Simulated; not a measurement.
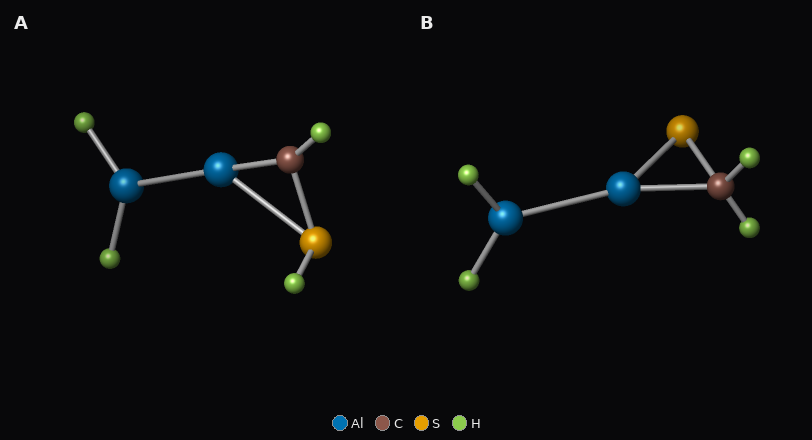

2 stationary structures of one formula. Geometries: PBE-D4/def2-SVP. Electronic energies: PBE-D4/def2-SVP, without zero-point energy. No frequency run is at hand to confirm each as a minimum. Each is one conformer, not always the lowest.

> Rank them by energy, lowest first.

B is lowest (Cs); A lies 1.806 eV above it (C1).

Run times: of two timed runs behind this (inputs of 8 atoms), the shorter took 14 s of wall time and the longer 33 s, on 2 threads of Arm Neoverse V1. The hosts were shared, so the times are rough. The program was a development build.
